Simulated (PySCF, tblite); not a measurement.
**C₂H₁₁NSeSi₄: geometry, infrared bands and NMR shifts**

Wanted: the infrared bands and NMR shifts of C₂H₁₁NSeSi₄ (`[SiH3]N([SiH3])[Si@@H]1C=C[SiH2][Se]1`), by calculation.

The runs use tblite 0.8.0 and PySCF 2.14.0, with density-fitted response routines of our own; the level of theory stands in each step. All values are computed, except where a source is named. Atoms are numbered from 0 throughout.

## (1) The starting structure

19 atoms, charge 0, multiplicity 1; geometry from: force field or distance geometry start.

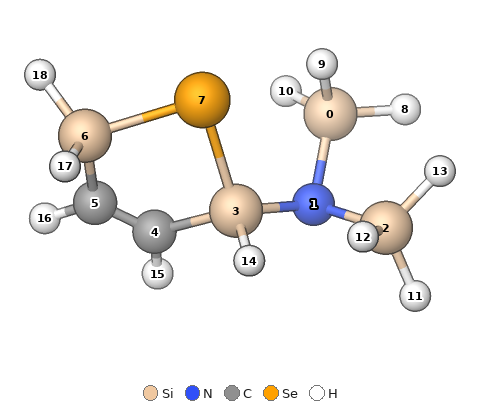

As it starts; silicon light orange, nitrogen blue, carbon grey, selenium orange, hydrogen white, atoms numbered.

## (2) Relaxing the molecule with GFN2-xTB

What the job is given:

```
{"job": {"kind": "relax", "xc": "GFN2-xTB", "basis": "xTB"}, "charge": 0, "multiplicity": 1}
Si    -1.507000    -1.272900     1.360500
N     -1.344500    -0.774300    -0.365700
Si    -2.780900     0.204400    -0.725200
Si     0.042600     0.311700    -0.620300
C      1.578100    -0.521200    -1.106500
C      2.714400    -0.185100    -0.659300
Si     2.933200     1.158800     0.545500
Se     0.789400     1.200900     1.378400
H     -2.872900    -1.791800     1.566900
H     -1.335300    -0.123400     2.252500
H     -0.588400    -2.322900     1.751400
H     -3.402000    -0.295900    -1.943700
H     -2.435400     1.629900    -0.959700
H     -3.711600     0.243700     0.409700
H     -0.328600     1.363400    -1.562400
H      1.501100    -1.374300    -1.863200
H      3.659800    -0.737200    -1.006500
H      3.200700     2.443600    -0.089500
H      3.877300     0.851800     1.629600
```

Run with:

```bash
$ OMP_NUM_THREADS=1 python probes_run.py task.json out
```

The driver reads the jobs from task.json and runs them one after another.

Standard output:

```text
step      E/eV     max force
  0    -624.59333    5.171
  1    -624.87808    3.406
  2    -625.03334    1.272
  3    -625.09694    0.998
  4    -625.19480    1.442
  5    -625.28356    0.958
  6    -625.33782    0.522
  7    -625.38181    0.546
  8    -625.41788    0.597
  9    -625.45646    0.539
 10    -625.49570    0.453
 11    -625.53269    0.425
 12    -625.56776    0.523
 13    -625.59632    0.371
 14    -625.61514    0.299
 15    -625.63000    0.239
 16    -625.64291    0.315
 17    -625.65497    0.296
 18    -625.66675    0.352
 19    -625.67740    0.314
 20    -625.68652    0.267
 21    -625.69487    0.330
 22    -625.70318    0.350
 23    -625.71043    0.278
 24    -625.71558    0.179
 25    -625.71978    0.175
 26    -625.72446    0.255
 27    -625.73100    0.308
 28    -625.74028    0.345
 29    -625.75107    0.303
 30    -625.75942    0.178
 31    -625.76355    0.168
 32    -625.76602    0.148
 33    -625.76883    0.180
 34    -625.77251    0.201
 35    -625.77669    0.173
 36    -625.78012    0.150
 37    -625.78255    0.150
 38    -625.78447    0.114
 39    -625.78631    0.112
 40    -625.78827    0.127
 41    -625.79036    0.133
 42    -625.79238    0.122
 43    -625.79413    0.080
 44    -625.79537    0.073
 45    -625.79651    0.097
 46    -625.79786    0.106
 47    -625.79959    0.099
 48    -625.80139    0.098
 49    -625.80289    0.104
 50    -625.80411    0.091
 51    -625.80533    0.073
 52    -625.80666    0.082
 53    -625.80786    0.070
 54    -625.80887    0.079
 55    -625.80993    0.077
 56    -625.81128    0.096
 57    -625.81262    0.084
 58    -625.81340    0.063
 59    -625.81375    0.041
 60    -625.81404    0.050
 61    -625.81445    0.066
 62    -625.81499    0.058
 63    -625.81549    0.060
 64    -625.81585    0.043
 65    -625.81616    0.051
 66    -625.81652    0.064
 67    -625.81692    0.055
 68    -625.81731    0.053
 69    -625.81770    0.046
 70    -625.81811    0.048
 71    -625.81857    0.062
 72    -625.81908    0.055
 73    -625.81959    0.060
 74    -625.82007    0.067
 75    -625.82061    0.064
 76    -625.82129    0.069
 77    -625.82216    0.084
 78    -625.82316    0.079
 79    -625.82409    0.065
 80    -625.82482    0.074
 81    -625.82544    0.073
 82    -625.82626    0.105
 83    -625.82757    0.138
 84    -625.82965    0.155
 85    -625.83186    0.137
 86    -625.83352    0.108
 87    -625.83443    0.068
 88    -625.83501    0.059
 89    -625.83558    0.068
 90    -625.83685    0.123
 91    -625.83796    0.119
 92    -625.83887    0.115
 93    -625.83952    0.057
 94    -625.84005    0.065
 95    -625.84044    0.058
 96    -625.84091    0.086
 97    -625.84181    0.085
 98    -625.84261    0.074
 99    -625.84342    0.046
100    -625.84387    0.040
101    -625.84419    0.037
102    -625.84444    0.027
103    -625.84463    0.026
104    -625.84475    0.025
105    -625.84483    0.017
106    -625.84492    0.024
107    -625.84503    0.031
108    -625.84515    0.025
109    -625.84524    0.017
110    -625.84527    0.014
111    -625.84530    0.014
112    -625.84536    0.018
113    -625.84542    0.025
114    -625.84548    0.021
115    -625.84553    0.014
116    -625.84557    0.015
117    -625.84563    0.021
118    -625.84573    0.035
119    -625.84589    0.041
120    -625.84608    0.036
121    -625.84622    0.022
122    -625.84630    0.024
123    -625.84636    0.026
124    -625.84643    0.025
125    -625.84656    0.026
126    -625.84674    0.031
127    -625.84690    0.026
128    -625.84701    0.022
129    -625.84710    0.020
130    -625.84719    0.025
131    -625.84736    0.036
132    -625.84771    0.042
133    -625.84797    0.031
134    -625.84813    0.027
135    -625.84831    0.029
136    -625.84854    0.046
137    -625.84881    0.052
138    -625.84924    0.074
139    -625.84982    0.085
140    -625.85104    0.072
141    -625.85178    0.109
142    -625.85292    0.127
143    -625.85416    0.075
144    -625.85496    0.058
145    -625.85581    0.080
146    -625.85672    0.087
147    -625.85759    0.084
148    -625.85835    0.070
149    -625.85923    0.080
150    -625.85989    0.096
151    -625.86066    0.073
152    -625.86129    0.060
153    -625.86185    0.062
154    -625.86211    0.091
155    -625.86264    0.083
156    -625.86306    0.061
157    -625.86375    0.058
158    -625.86420    0.050
159    -625.86481    0.063
160    -625.86517    0.036
161    -625.86522    0.051
162    -625.86534    0.021
163    -625.86540    0.018
164    -625.86548    0.019
165    -625.86555    0.017
166    -625.86560    0.018
167    -625.86564    0.019
168    -625.86568    0.017
169    -625.86572    0.017
170    -625.86578    0.020
171    -625.86586    0.021
172    -625.86592    0.023
173    -625.86597    0.017
174    -625.86601    0.016
175    -625.86604    0.012
176    -625.86608    0.017
177    -625.86612    0.015
178    -625.86617    0.018
179    -625.86621    0.015
180    -625.86625    0.011
181    -625.86628    0.011
182    -625.86632    0.012
183    -625.86635    0.011
184    -625.86638    0.012
185    -625.86641    0.011
186    -625.86643    0.013
187    -625.86645    0.011
188    -625.86647    0.008
```

Step by step: (not every step is listed)

```csv
step,energy from step 0 (eV),largest force (eV/Å)
0,0.0000,5.1708
1,-0.2847,3.4061
2,-0.4400,1.2721
3,-0.5036,0.9976
4,-0.6015,1.4424
5,-0.6902,0.9581
6,-0.7445,0.5218
7,-0.7885,0.5462
8,-0.8245,0.5975
25,-1.1264,0.1750
42,-1.1990,0.1220
59,-1.2204,0.0406
76,-1.2280,0.0693
93,-1.2462,0.0571
110,-1.2519,0.0143
127,-1.2536,0.0263
144,-1.2616,0.0581
161,-1.2719,0.0514
178,-1.2728,0.0176
183,-1.2730,0.0106
184,-1.2731,0.0121
185,-1.2731,0.0108
186,-1.2731,0.0128
187,-1.2731,0.0109
188,-1.2731,0.0078
```

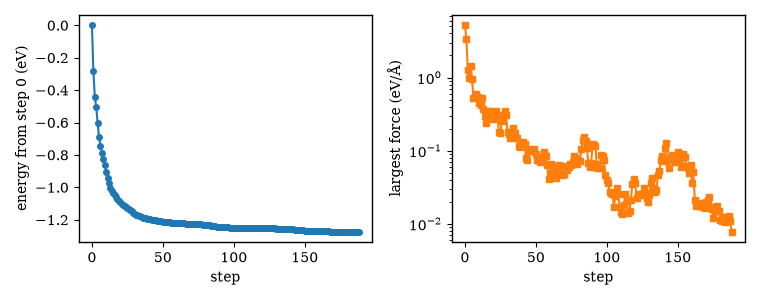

Energy and largest force along the relaxation.

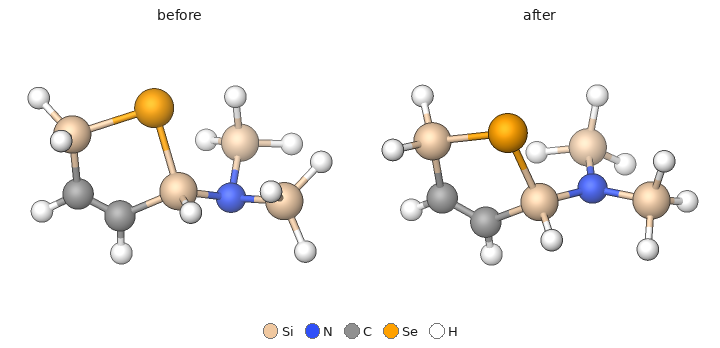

The geometry before (left) and after (right).

Distances of close pairs at the start and the end, largest changes first:

```csv
bond,before (Å),after (Å),change (Å)
Si3–C4,1.813,1.886,+0.073
C5–Si6,1.818,1.886,+0.068
C5–H16,1.149,1.083,-0.066
C4–H15,1.143,1.082,-0.061
C4–C5,1.267,1.327,+0.061
Si0–N1,1.804,1.750,-0.054
N1–Si3,1.780,1.733,-0.047
N1–Si2,1.775,1.747,-0.028
```

The end geometry stands in the next job.

## (3) Infrared spectrum with GFN2-xTB

What the job is given:

```
{"job": {"kind": "ir", "xc": "GFN2-xTB", "basis": "xTB"}, "charge": 0, "multiplicity": 1}
Si    -1.200367    -1.150652     1.351540
N     -1.394412    -0.215890    -0.115357
Si    -2.985126     0.349276    -0.564881
Si    -0.014498     0.553343    -0.827696
C      1.402722    -0.671883    -1.046447
C      2.590075    -0.450795    -0.496067
Si     2.907220     1.078531     0.560508
Se     0.899512     2.172300     0.519082
H     -2.200695    -2.213181     1.286730
H     -1.398593    -0.304421     2.528821
H      0.155180    -1.701973     1.332363
H     -2.957691     0.539773    -2.013510
H     -3.289744     1.604988     0.121009
H     -3.919744    -0.707170    -0.188562
H     -0.398095     1.175103    -2.092998
H      1.221476    -1.556043    -1.643339
H      3.402757    -1.152841    -0.632348
H      3.933884     1.939035    -0.027049
H      3.236337     0.721749     1.940740
```

Standard output:

```text
mode    cm-1     km/mol
  1      13.3      0.80
  2      30.4      1.42
  3      59.4      2.09
  4      68.0      0.27
  5      84.4      0.47
  6     118.5      2.67
  7     161.8      0.04
  8     208.9      0.97
  9     232.0      0.88
 10     243.8      4.08
 11     296.0     13.51
 12     323.0     34.99
 13     371.5     19.28
 14     457.3     26.15
 15     471.3     31.06
 16     519.9      2.16
 17     528.9      6.40
 18     552.0      4.76
 19     570.2     12.55
 20     576.2     38.01
 21     589.1     60.48
 22     600.0     79.23
 23     622.8    205.14
 24     661.0    220.60
 25     704.9    176.86
 26     726.9    232.53
 27     749.0     19.75
 28     759.1     28.66
 29     764.0    281.55
 30     766.4     28.65
 31     778.1    309.08
 32     780.6    300.43
 33     796.1    693.65
 34     822.7    279.48
 35     938.0      0.67
 36     957.3    390.44
 37     981.3    632.59
 38    1112.3     21.07
 39    1288.0     15.15
 40    1624.8      0.49
 41    2242.4     68.99
 42    2246.4    171.22
 43    2249.8    157.93
 44    2255.5    224.55
 45    2255.8    436.31
 46    2260.0    177.58
 47    2270.1     71.35
 48    2275.3    548.58
 49    2287.6    623.66
 50    3021.9     36.20
 51    3038.9     57.88
```

The strongest bands and the atoms that carry them (share of the mass-weighted mode):

```csv
cm⁻¹,km/mol,atoms
778,309.1,"H8 26 %, H13 21 %, H9 21 %, H12 10 %"
781,300.4,"H10 30 %, H11 25 %, H9 18 %, H12 14 %"
796,693.6,"H10 19 %, H11 18 %, H8 14 %, H12 14 %"
957,390.4,N1 77 %
981,632.6,"N1 75 %, Si3 16 %"
2256,436.3,"H12 40 %, H9 18 %, H14 14 %"
2275,548.6,"H11 63 %, H14 29 %"
2288,623.7,"H13 65 %, H8 28 %"
```

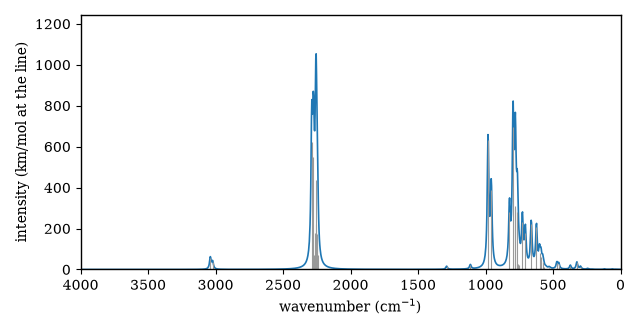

The infrared spectrum from these modes, unscaled. Lines are broadened to a width of 14 cm⁻¹ (Lorentzian).

## (4) Nuclear shieldings: PBE0/pcSseg-1

The job, as its differences from that of step 3:

```diff
@@ -1,2 +1,2 @@
-{"job": {"kind": "ir", "xc": "GFN2-xTB", "basis": "xTB"}, "charge": 0, "multiplicity": 1}
+{"job": {"kind": "nmr", "xc": "PBE0", "basis": "pcSseg-1"}, "charge": 0, "multiplicity": 1}
 Si    -1.200367    -1.150652     1.351540
```

Level: GIAO PBE0/pcSseg-1 NMR shielding, non-relativistic, gas phase.

Standard output:

```text
coarse grid: 75656 points
cycle   1  E = -3695.8869288132  dE = -3.151e-01  |g| = 8.214e-01  |ddm| = 4.295e+00
cycle   2  E = -3695.8347845853  dE =  5.214e-02  |g| = 7.833e-01  |ddm| = 1.100e+00
cycle   3  E = -3695.9414592909  dE = -1.067e-01  |g| = 2.777e-01  |ddm| = 8.844e-01
cycle   4  E = -3695.9580424340  dE = -1.658e-02  |g| = 5.034e-02  |ddm| = 2.892e-01
cycle   5  E = -3695.9585859472  dE = -5.435e-04  |g| = 2.084e-02  |ddm| = 7.099e-02
cycle   6  E = -3695.9586873419  dE = -1.014e-04  |g| = 5.855e-03  |ddm| = 2.250e-02
cycle   7  E = -3695.9586957536  dE = -8.412e-06  |g| = 1.936e-03  |ddm| = 6.513e-03
final grid: 153280 points
cycle   8  E = -3695.9586186490  dE =  1.342e-06  |g| = 3.029e-03  |ddm| = 5.701e-03
cycle   9  E = -3695.9586134036  dE =  5.245e-06  |g| = 5.342e-03  |ddm| = 7.247e-03
cycle  10  E = -3695.9586209715  dE = -7.568e-06  |g| = 4.363e-04  |ddm| = 4.779e-03
cycle  11  E = -3695.9586210142  dE = -4.279e-08  |g| = 4.223e-05  |ddm| = 4.342e-04
cycle  12  E = -3695.9586210146  dE = -3.720e-10  |g| = 1.196e-05  |ddm| = 5.023e-05
converged SCF energy = -3695.9586210146

GIAO shielding tensors (ppm)
atom      isotropic    diamagn.    paramagn.     s11        s22        s33       span
  0 Si     402.493     881.797    -479.304    363.638    379.334    464.507    100.869
  1 N      245.985     334.314     -88.329    209.845    248.354    279.757     69.912
  2 Si     395.308     879.807    -484.499    353.196    366.135    466.594    113.398
  3 Si     324.590     882.678    -558.088    254.256    339.496    380.018    125.762
  4 C       25.719     263.155    -237.436    -82.376      0.834    158.700    241.077
  5 C       31.500     259.156    -227.656    -80.871      6.190    169.183    250.054
  6 Si     356.958     880.559    -523.601    266.206    369.690    434.978    168.773
  7 Se    2394.166    3007.199    -613.033   2159.199   2425.248   2598.052    438.853
  8 H       27.171      30.600      -3.430     23.359     25.099     33.054      9.695
  9 H       27.048      30.534      -3.486     23.102     25.518     32.523      9.421
 10 H       27.117      31.911      -4.794     22.453     28.523     30.375      7.922
 11 H       26.773      29.089      -2.316     22.981     25.286     32.052      9.071
 12 H       26.873      28.951      -2.078     22.506     25.562     32.551     10.045
 13 H       26.927      28.899      -1.972     23.114     25.222     32.444      9.330
 14 H       25.461      30.905      -5.445     21.054     24.091     31.236     10.182
 15 H       24.276      32.614      -8.337     22.327     24.122     26.379      4.053
 16 H       24.206      29.368      -5.162     22.822     24.225     25.571      2.749
 17 H       26.248      27.704      -1.456     21.543     23.779     33.422     11.879
 18 H       26.135      28.638      -2.503     21.839     23.543     33.022     11.182
```

Wall time 2.4 min (1 thread of Arm Neoverse N1, shared host); peak memory 1.2 GiB.

Shifts follow as δ = σ(reference) − σ, with reference shieldings (ppm) from runs at the same level and on the same kind of geometry: 1H TMS 31.72, 13C TMS 186.9, 29Si TMS 349.2, 15N NH3 267.7, 77Se Me2Se 1758. The references are single molecules in the gas phase, so shifts against H2O, NH3, PH3, H3PO4 or CFCl3 are not on the usual liquid scales and can be off by tens of ppm. Atoms listed in one row are averaged.

```csv
atoms,environment,σ (ppm),δ (ppm)
C4,alkene CH,25.7,161.2
C5,alkene CH,31.5,155.4
H16,hydrogen on an alkene CH,24.21,7.51
H15,hydrogen on an alkene CH,24.28,7.44
H14,"hydrogen on a silicon bonded to C, N, Se, in a 5-membered ring",25.46,6.26
H18,"hydrogen on a silicon bonded to C, Se, in a 5-membered ring",26.13,5.58
H17,"hydrogen on a silicon bonded to C, Se, in a 5-membered ring",26.25,5.47
"H8, H9, H10, H11, H12, H13",hydrogen on a silicon bonded to N,26.98,4.73
Si3,"silicon bonded to C, N, Se, H, in a 5-membered ring",324.6,24.6
Si6,"silicon bonded to C, Se, 2 H, in a 5-membered ring",357.0,-7.8
"Si0, Si2","silicon bonded to N, 3 H",398.9,-49.7
N1,nitrogen bonded to 3 Si,246.0,21.7
Se7,"selenium bonded to 2 Si, in a 5-membered ring",2394,-636
```

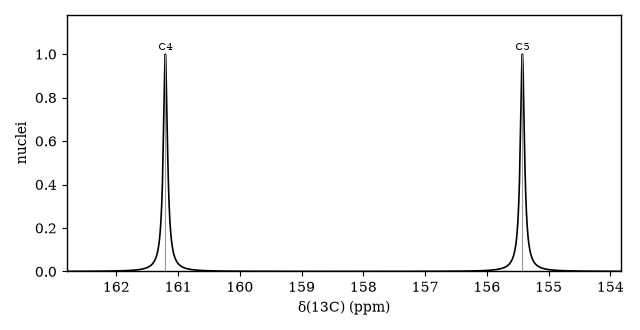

13C lines at the computed shifts, without couplings. Lines are broadened to a width of 0.08 ppm (Lorentzian).

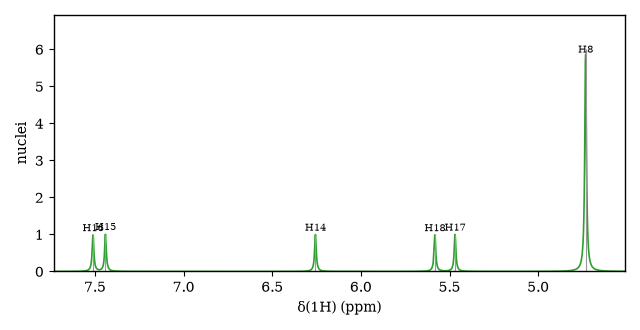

1H lines at the computed shifts, without couplings. Lines are broadened to a width of 0.01 ppm (Lorentzian).

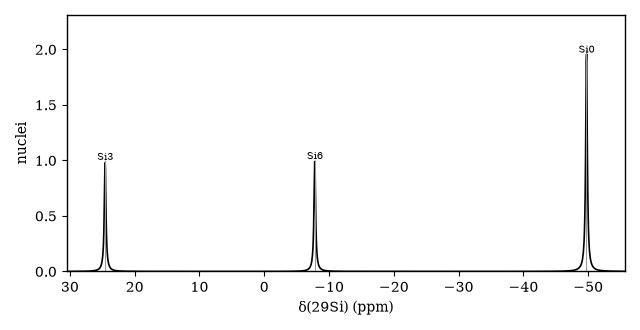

29Si lines at the computed shifts, without couplings. Lines are broadened to a width of 0.30 ppm (Lorentzian).

Charges from the same density, by scheme (e):

```csv
atoms,Mulliken,IAO,Hirshfeld,ESP fit
"Si0, Si2",0.63,0.73,0.34,0.43
N1,-1.07,-1.02,-0.34,-0.39
Si3,0.97,0.88,0.34,0.34
C4,-0.42,-0.40,-0.13,-0.28
C5,-0.38,-0.39,-0.12,-0.30
Si6,0.71,0.64,0.30,0.43
Se7,-0.64,-0.38,-0.15,-0.30
```

ESP fit charges:

Si0 0.41; N1 -0.39; Si2 0.46; Si3 0.34; C4 -0.28; C5 -0.30; Si6 0.43; Se7 -0.30; H8 -0.09; H9 -0.10; H10 -0.07; H11 -0.10; H12 -0.08; H13 -0.10; H14 -0.04; H15 0.18; H16 0.18; H17 -0.08; H18 -0.07

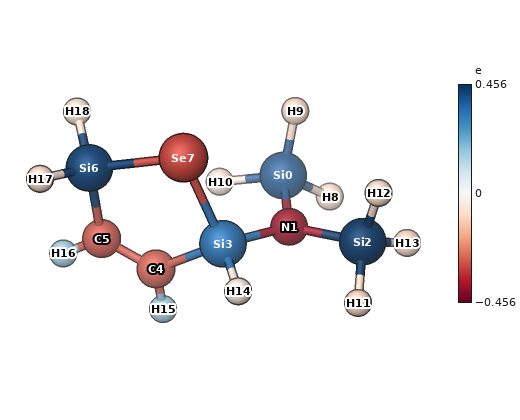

ESP fit charges, as colours on the atoms.

Mayer bond orders: Si0–N1 0.87, N1–Si2 0.88, N1–Si3 0.92, Si3–C4 0.89, C4–C5 1.94, C5–Si6 0.90, Si6–Se7 0.93, Se7–Si3 0.93.

Ring of atoms Si3, C4, C5, Si6, Se7: NICS(0) -4.7, NICS(1) -3.8, NICS(1)zz -2.4 ppm (means of both faces).

The fields below are evaluated on a grid from the run's orbitals.

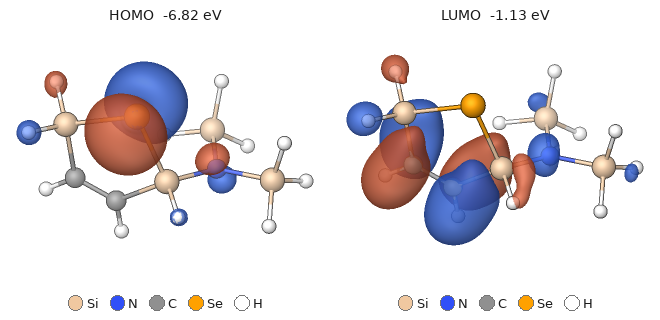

PBE0/pcSseg-1 orbitals near the gap, drawn at the value that encloses 70 % of each; the two colours are the two signs.

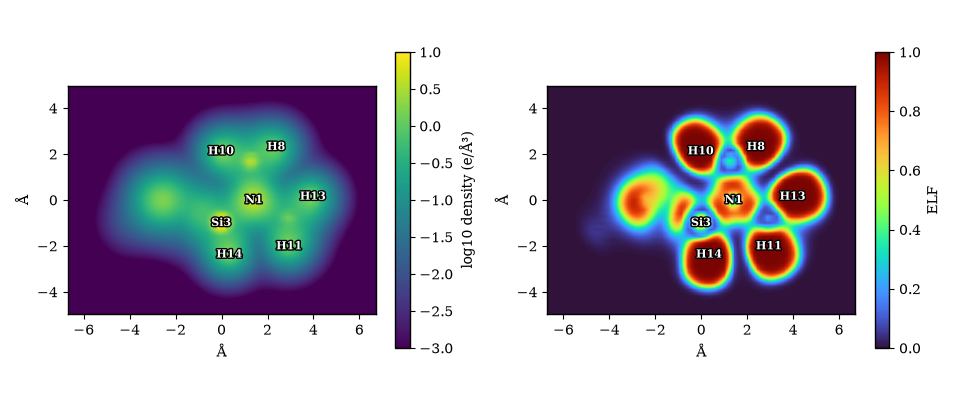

Density (left) and ELF (right) in a plane through or near 7 of the atoms.

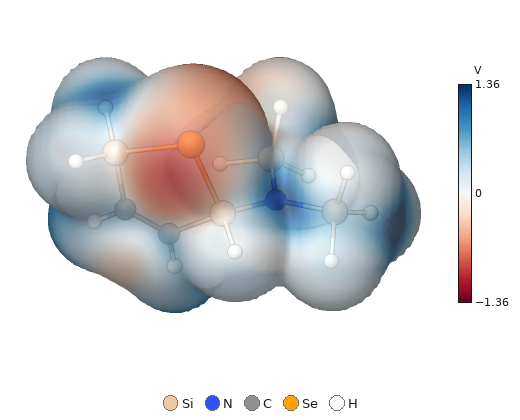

The potential that a unit positive charge feels on the 0.002 e/bohr³ surface, from -0.85 V near Se7 to 1.36 V near H12.

## (5) Results

| quantity | value |
| --- | --- |
| strongest single infrared mode (GFN2-xTB) | 796 cm⁻¹, 694 km/mol |
| zero-point energy (GFN2-xTB) | 70.5 kcal/mol |
| 13C shifts against TMS (PBE0/pcSseg-1) | 161.2, 155.4 ppm |
| 1H shifts against TMS (PBE0/pcSseg-1, means over atoms taken as alike) | 7.51, 7.44, 6.26, 5.58, 5.47, 4.73 ppm |
| 29Si shifts against TMS (PBE0/pcSseg-1, means over atoms taken as alike) | 24.6, -7.8, -49.7 ppm |
| 15N shifts against NH3 (PBE0/pcSseg-1) | 21.7 ppm |
| 77Se shifts against Me2Se (PBE0/pcSseg-1) | -636 ppm |
| surface potential, least and greatest | -0.85 V and 1.36 V |

The optimisation took 188 steps and gained 1.273 eV; among the close pairs (by a distance rule), Si3–C4 changed most, from 1.813 to 1.886 Å. No mode is imaginary among the 51: a minimum at this level. The strongest single mode, at 796 cm⁻¹, has its largest shares on H10, H11, H8 and H12 (the list is cut at 4 atoms). Unscaled tight-binding wavenumbers are off by several per cent, some by more. Its intensities can rank the bands wrongly. At PBE0/pcSseg-1: The widest tensor belongs to Se7: span 439 ppm, with a paramagnetic part of -613 ppm. By nearest atom (PBE0/pcSseg-1), the HOMO sits on Se7 77 % and the LUMO on C4, C5 about 26 % each; H15, H16 about 6 % each. Spin-orbit coupling is left out, which matters for shieldings and couplings at and beside the heavy atoms.
